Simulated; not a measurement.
**Run report: GaNH$_{6}$SO$_{2}$, geometry relaxation (part 1 of 2)**

System: GaNH$_{6}$SO$_{2}$.
Method: RKS PBE/def2-SVP.

It belongs to a series of runs on one base structure; here: end point B relaxed. Figures and captions count atoms from 1; the log counts them from 0 in places.

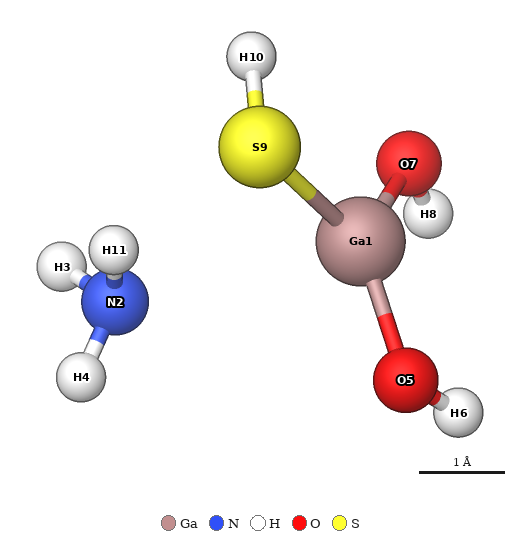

The structure as given in the input (ball-and-stick view, seen at a tilt; atoms are numbered from 1 in the order of the input). Sticks mark near contacts.

Summary:

- outcome: converged
- total energy: −68865.4556 eV
- mean-field energy: −68865.4556 eV
- largest force (length of the vector) at the end: 0.029 eV/Å
- hardware: 4 threads of INTEL XEON PLATINUM @ 2.10GHz (Emerald Rapids), 24 GiB of memory available, shared host
- wall time: 20 s (CPU time 67 s)
- peak memory: 0.2 GiB

Input:
```yaml
crystal:
  periodic: [false, false, false]
  atoms:
    - { symbol: Ga, position_ang: [-0.119661, 0.600067, -0.453308] }
    - { symbol: "N", position_ang: [-0.074494, 0.088924, 2.618289] }
    - { symbol: H, position_ang: [-0.828616, -0.115288, 3.284408] }
    - { symbol: H, position_ang: [0.814238, -0.114921, 3.091929] }
    - { symbol: O, position_ang: [1.520875, -0.0408, -0.836637] }
    - { symbol: H, position_ang: [1.480531, -0.889572, -1.313946] }
    - { symbol: O, position_ang: [-1.692449, -0.144785, -0.938545] }
    - { symbol: H, position_ang: [-1.62546, -1.116488, -0.985856] }
    - { symbol: S, position_ang: [-0.175883, 2.700237, 0.372038] }
    - { symbol: H, position_ang: [-1.536107, 2.654901, 0.445035] }
    - { symbol: H, position_ang: [-0.087174, 1.119223, 2.440492] }
basis:
  gaussian: { orbitals: def2-SVP }
hamiltonian:
  xc: pbe
relax:
  f_tol: 0.03
  max_steps: 50
output:
  orbitals: {}
```

Command:
```bash
dft run input.yaml --threads 4 --pin off --max-ram 5120MiB --backend cpu --events-out ev --progress --plain --runs-dir out
```

The program's output:
```
The last accepted step is kept in [file] (removed where the run ends without a failure and the disk answers)
Engine: dft, x86_64-unknown-linux-gnu
Functional definition: PBE
  parameter kappa = 0.804
  parameter beta = 0.06672455060314922
  exchange = pbe_x(kappa = kappa, mu = beta*pi^2/3)
  correlation = pbe_c(beta = beta)
1366 factors; their error is unknown
mean field evaluation 1: about -68846.0423 eV, gradient 1.0e2 eV
mean field evaluation 2: about -68755.2467 eV, gradient 2.2e2 eV
mean field evaluation 4: about -68863.6144 eV, gradient 2.3e1 eV
mean field evaluation 8: about -68864.7028 eV, gradient 2.3e-1 eV
mean field evaluation 16: about -68864.6377 eV, gradient 8.8e-4 eV
mean field -68864.63773768 eV, -2530.7287587318 hartree, gradient 5.6e-5 eV, S^2 0.000000; 0 other end points of the search recorded, 0 dependent functions left out
the calculation of the forces begins
reference -68864.63778144 eV, -2530.7287603400 hartree; 38, 38 occupied and 84, 84 virtual orbitals, 1366 factors
relax step   1: F+E_penalty+E_count = -68864.63773768 eV  Δ(F+E_penalty+E_count) = +0.000e0 eV  max|allowed force component| = 6.170e-1 eV/Å  Δτ_max = 0.0000 Å  (28 SCF iters, accepted)
these checks for a lower state are left out or cut short: starts, cluster_reference, orbital_swaps, neighbouring_geometries, increment
1366 factors; their error is unknown
mean field -68864.80129325 eV, -2530.7347692881 hartree, gradient 1.3e-5 eV, S^2 0.000000; 0 other end points of the search recorded, 0 dependent functions left out
[... from here on the field's lines of each further geometry are left out, up to the last ...]
relax step   2: F+E_penalty+E_count = -68864.80129325 eV  Δ(F+E_penalty+E_count) = -1.636e-1 eV  max|allowed force component| = 4.654e-1 eV/Å  Δτ_max = 0.1965 Å  (30 SCF iters, accepted)
relax step   3: F+E_penalty+E_count = -68864.97235419 eV  Δ(F+E_penalty+E_count) = -1.711e-1 eV  max|allowed force component| = 7.459e-1 eV/Å  Δτ_max = 0.1921 Å  (30 SCF iters, accepted)
relax step   4: F+E_penalty+E_count = -68865.13938637 eV  Δ(F+E_penalty+E_count) = -1.670e-1 eV  max|allowed force component| = 9.357e-1 eV/Å  Δτ_max = 0.1951 Å  (29 SCF iters, accepted)
relax step   5: F+E_penalty+E_count = -68865.24219510 eV  Δ(F+E_penalty+E_count) = -1.028e-1 eV  max|allowed force component| = 1.104e0 eV/Å  Δτ_max = 0.1915 Å  (34 SCF iters, accepted)
relax step   6: F+E_penalty+E_count = -68865.33550886 eV  Δ(F+E_penalty+E_count) = -9.331e-2 eV  max|allowed force component| = 3.376e-1 eV/Å  Δτ_max = 0.1999 Å  (34 SCF iters, accepted)
relax step   7: F+E_penalty+E_count = -68865.35902761 eV  Δ(F+E_penalty+E_count) = -2.352e-2 eV  max|allowed force component| = 1.668e0 eV/Å  Δτ_max = 0.1951 Å  (34 SCF iters, accepted)
relax step   8: F+E_penalty+E_count = -68865.42056405 eV  Δ(F+E_penalty+E_count) = -6.154e-2 eV  max|allowed force component| = 2.357e-1 eV/Å  Δτ_max = 0.2000 Å  (28 SCF iters, accepted)
relax step   9: F+E_penalty+E_count = -68865.43548527 eV  Δ(F+E_penalty+E_count) = -1.492e-2 eV  max|allowed force component| = 1.314e-1 eV/Å  Δτ_max = 0.2000 Å  (34 SCF iters, accepted)
relax step  10: F+E_penalty+E_count = -68865.44161435 eV  Δ(F+E_penalty+E_count) = -6.129e-3 eV  max|allowed force component| = 1.260e-1 eV/Å  Δτ_max = 0.0817 Å  (28 SCF iters, accepted)
relax step  11: F+E_penalty+E_count = -68865.09958546 eV  Δ(F+E_penalty+E_count) = +3.420e-1 eV  max|allowed force component| = 3.328e0 eV/Å  Δτ_max = 0.1950 Å  (34 SCF iters, rejected (line search))
relax step  12: F+E_penalty+E_count = -68865.44518187 eV  Δ(F+E_penalty+E_count) = -3.568e-3 eV  max|allowed force component| = 6.506e-2 eV/Å  Δτ_max = 0.0975 Å  (29 SCF iters, accepted)
relax step  13: F+E_penalty+E_count = -68865.44923226 eV  Δ(F+E_penalty+E_count) = -4.050e-3 eV  max|allowed force component| = 9.064e-2 eV/Å  Δτ_max = 0.1000 Å  (31 SCF iters, accepted)
relax step  14: F+E_penalty+E_count = -68865.45343096 eV  Δ(F+E_penalty+E_count) = -4.199e-3 eV  max|allowed force component| = 1.651e-1 eV/Å  Δτ_max = 0.1180 Å  (30 SCF iters, accepted)
relax step  15: F+E_penalty+E_count = -68865.45276286 eV  Δ(F+E_penalty+E_count) = +6.681e-4 eV  max|allowed force component| = 1.769e-1 eV/Å  Δτ_max = 0.0311 Å  (29 SCF iters, rejected (line search))
relax step  16: F+E_penalty+E_count = -68865.45431688 eV  Δ(F+E_penalty+E_count) = -8.859e-4 eV  max|allowed force component| = 9.056e-2 eV/Å  Δτ_max = 0.0152 Å  (30 SCF iters, accepted)
relax step  17: F+E_penalty+E_count = -68865.45542743 eV  Δ(F+E_penalty+E_count) = -1.111e-3 eV  max|allowed force component| = 1.340e-2 eV/Å  Δτ_max = 0.0663 Å  (28 SCF iters, accepted)
relax step  18: F+E_penalty+E_count = -68865.45154538 eV  Δ(F+E_penalty+E_count) = +3.882e-3 eV  max|allowed force component| = 5.817e-1 eV/Å  Δτ_max = 0.0731 Å  (28 SCF iters, rejected (line search))
the calculation of the forces begins
reference -68865.45556207 eV, -2530.7588132238 hartree; 38, 38 occupied and 84, 84 virtual orbitals, 1366 factors
relax step  19: F+E_penalty+E_count = -68865.45552062 eV  Δ(F+E_penalty+E_count) = -9.319e-5 eV  max|allowed force component| = 2.331e-2 eV/Å  Δτ_max = 0.0147 Å  (30 SCF iters, accepted)
1366 factors; their error is unknown
mean field evaluation 160: about -68865.5212 eV, gradient 2.2e-1 eV
```

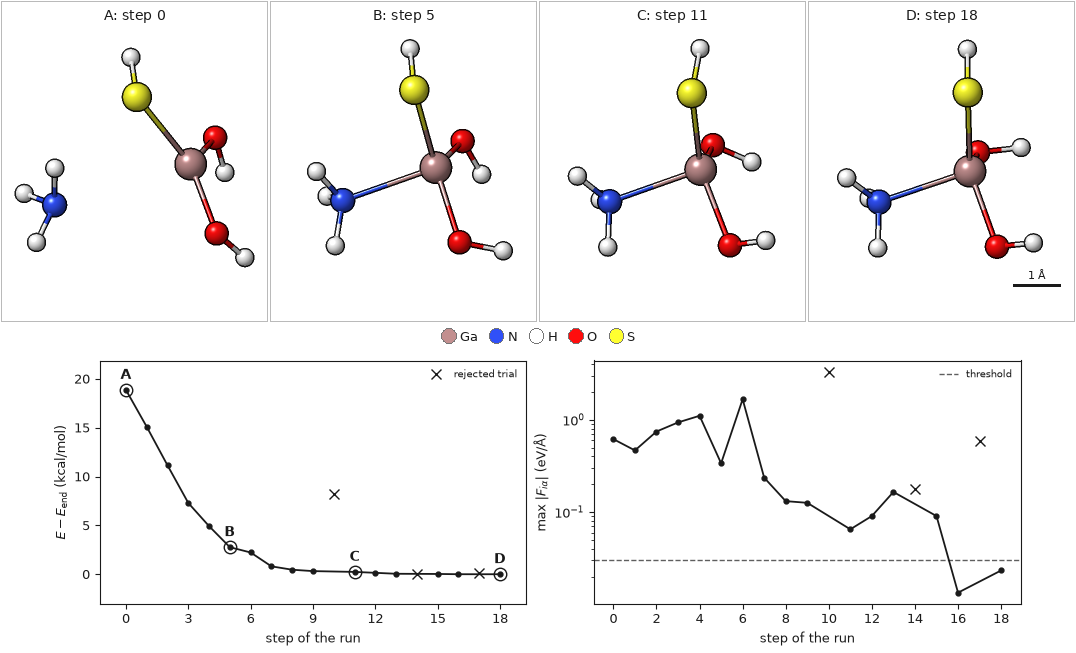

Frames of the relaxation (ball-and-stick view, seen on its broad side) above the curves, on which the letters mark them (the first geometry is step 0 here and step 1 in the log).

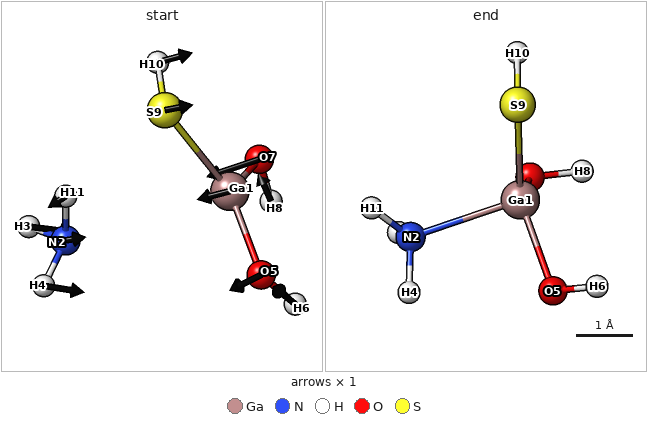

Before (left) and after (right) the relaxation, at one scale (ball-and-stick view, seen on its broad side). The black arrows give the displacements, at true length. The largest move after the best rigid fit is that of O7, 1.05 Å. By element the largest moves are O 1.05 Å, H 0.91 Å, Ga 0.63 Å, S 0.53 Å, N 0.40 Å. Distances before and after: Ga1–N2 3.114 → 2.093 Å, Ga1–O5 1.803 → 1.834 Å, Ga1–O7 1.807 → 1.835 Å, N2–H11 1.046 → 1.028 Å. New bonds form: Ga1–N2 (3.11 → 2.09 Å). Among the angles that change: O5–Ga1–O7 126.1° → 119.2°, H3–N2–H11 107.3° → 109.5°. The energy falls by 18.9 kcal/mol in 18 geometry steps. Largest force component: 0.62 eV/Å at the start, 0.023 eV/Å at the end. The line search rejected the trial steps at points 10, 14, 17 (counted from 0) and went back. (Atoms are counted from 1 in the order of the input.)

```
mean field -68865.45552062 eV, -2530.7588117005 hartree, gradient 1.5e-5 eV, S^2 0.000000; 1 other end points of the search recorded, 0 dependent functions left out
the calculation of the forces begins
reference -68865.45556207 eV, -2530.7588132238 hartree; 38, 38 occupied and 84, 84 virtual orbitals, 1366 factors
Total energy: -68865.45556207 eV, -2530.7588132238 hartree
Atom 0 at    -0.155771     0.497861     0.171467 Å, force     0.012429    -0.009392     0.009517 eV/Å
Atom 1 at    -0.005603     0.133621     2.226666 Å, force    -0.005426     0.001486     0.001072 eV/Å
Atom 2 at    -0.815156    -0.439577     2.502804 Å, force    -0.000157     0.000232     0.000638 eV/Å
Atom 3 at     0.858164    -0.405521     2.378809 Å, force     0.003744    -0.000744     0.001843 eV/Å
Atom 4 at     1.406436    -0.382214    -0.211791 Å, force    -0.004558     0.005144    -0.005629 eV/Å
Atom 5 at     1.808363    -0.070349    -1.041571 Å, force     0.000923    -0.002599     0.001874 eV/Å
Atom 6 at    -1.743909    -0.415860     0.072527 Å, force     0.014155     0.009228     0.015802 eV/Å
Atom 7 at    -1.967663    -0.658037    -0.842759 Å, force    -0.015101    -0.006553    -0.023312 eV/Å
Atom 8 at    -0.184887     2.737699    -0.138934 Å, force    -0.022060    -0.001192    -0.003947 eV/Å
Atom 9 at    -1.546748     2.757480    -0.193098 Å, force     0.015670     0.004685     0.000453 eV/Å
Atom 10 at     0.022573     0.986394     2.799778 Å, force     0.000381    -0.000295     0.001689 eV/Å
Dipole moment:    -0.027845    -0.197257     0.603209 e Å
```

Trajectory as extended XYZ (Å, eV, eV/Å), 19 frames, from step=1 to step=19:
```
11
Properties=species:S:1:pos:R:3:forces:R:3 step=1 energy=-68864.63774
Ga   -0.1197    0.6001   -0.4533    0.0083   0.2614   0.6170
N    -0.0745    0.0889    2.6183    0.0096   0.5247  -0.5924
H    -0.8286   -0.1153    3.2844   -0.0286  -0.0092   0.0194
H     0.8142   -0.1149    3.0919    0.0077  -0.0080   0.0119
O     1.5209   -0.0408   -0.8366    0.0161  -0.0132  -0.0198
H     1.4805   -0.8896   -1.3139    0.0089  -0.0020   0.0034
O    -1.6924   -0.1448   -0.9385   -0.0075  -0.0025   0.0041
H    -1.6255   -1.1165   -0.9859   -0.0140  -0.0063  -0.0057
S    -0.1759    2.7002    0.3720    0.0119  -0.2516  -0.2284
H    -1.5361    2.6549    0.4450   -0.0259   0.0101  -0.0059
H    -0.0872    1.1192    2.4405    0.0136  -0.5034   0.1965
11
Properties=species:S:1:pos:R:3:forces:R:3 step=2 energy=-68864.80129
Ga   -0.1117    0.5420   -0.2658    0.0186   0.0524   0.4654
N    -0.0728    0.1382    2.4896    0.0369   0.4361  -0.2880
H    -0.8350   -0.1361    3.1282    0.0002  -0.0330  -0.1654
H     0.8029   -0.1257    2.9645    0.0043  -0.0509  -0.1091
O     1.5197   -0.0519   -0.7739    0.0066  -0.1285   0.0441
H     1.4701   -0.8761   -1.2950   -0.0059   0.0863   0.0665
O    -1.6821   -0.1471   -0.8492    0.0004  -0.2609   0.0484
H    -1.6249   -1.1158   -0.9795   -0.0325   0.1933   0.0283
S    -0.1763    2.6770    0.4127   -0.0275   0.1279  -0.1287
H    -1.5404    2.6544    0.4365    0.0220   0.0005   0.0006
H    -0.0736    1.1827    2.4558   -0.0231  -0.4232   0.0381
11
Properties=species:S:1:pos:R:3:forces:R:3 step=3 energy=-68864.97235
Ga   -0.1085    0.5014   -0.0781    0.0655  -0.1504   0.1822
N    -0.0634    0.1599    2.3579   -0.0001   0.6452   0.2213
H    -0.8349   -0.1778    2.9684    0.1174   0.0581  -0.4457
H     0.8001   -0.1422    2.8430   -0.0277  -0.0471  -0.3024
O     1.5146   -0.0588   -0.6873   -0.0714  -0.2737   0.0871
H     1.4556   -0.8588   -1.2502   -0.0303   0.2492   0.1853
O    -1.6740   -0.1456   -0.7483    0.0499  -0.6504   0.0593
H    -1.6220   -1.1106   -0.9510   -0.0318   0.5814   0.1392
S    -0.1793    2.6861    0.4170   -0.0939   0.3341  -0.0449
H    -1.5462    2.6728    0.4132    0.0852  -0.0005  -0.0004
H    -0.0660    1.2150    2.4392   -0.0628  -0.7459  -0.0809
11
Properties=species:S:1:pos:R:3:forces:R:3 step=4 energy=-68865.13939
Ga   -0.1083    0.4972    0.0694   -0.0069  -0.0446  -0.3714
N    -0.0522    0.1762    2.2233   -0.0605   0.4484   0.9357
H    -0.8351   -0.2298    2.7803    0.1615   0.1278  -0.5183
H     0.8054   -0.1753    2.6904   -0.0398  -0.0021  -0.4025
O     1.5048   -0.0859   -0.5489    0.0349  -0.3614   0.0363
H     1.4257   -0.8307   -1.1817   -0.0194   0.3055   0.2113
O    -1.6674   -0.1594   -0.6253    0.0229  -0.3326   0.1327
H    -1.5986   -1.1018   -0.8884    0.0002   0.3090   0.1129
S    -0.1836    2.7387    0.3895   -0.1195   0.1363  -0.0052
H    -1.5496    2.6956    0.3995    0.0694   0.0446  -0.0068
H    -0.0653    1.2168    2.4158   -0.0427  -0.6309  -0.1248
11
Properties=species:S:1:pos:R:3:forces:R:3 step=5 energy=-68865.24219
Ga   -0.0992    0.5552    0.0558   -0.0212   0.0707  -0.1414
N    -0.0447    0.1989    2.1581    0.0036   0.1650   1.1043
H    -0.8386   -0.3113    2.6071    0.2853   0.3426  -0.3946
H     0.8173   -0.2513    2.5329   -0.2332   0.2357  -0.3362
O     1.5245   -0.1414   -0.4249   -0.1017  -0.1568   0.0515
H     1.4343   -0.8187   -1.1235    0.0173   0.2068   0.0618
O    -1.6700   -0.1705   -0.5352   -0.0027  -0.0461   0.0723
H    -1.5903   -1.1177   -0.7519    0.0247   0.0530   0.0129
S    -0.2168    2.8134    0.3365    0.0119  -0.0052  -0.0884
H    -1.5813    2.7901    0.3513    0.0409  -0.0368  -0.0237
H    -0.0593    1.1948    2.5176   -0.0249  -0.8288  -0.3185
```
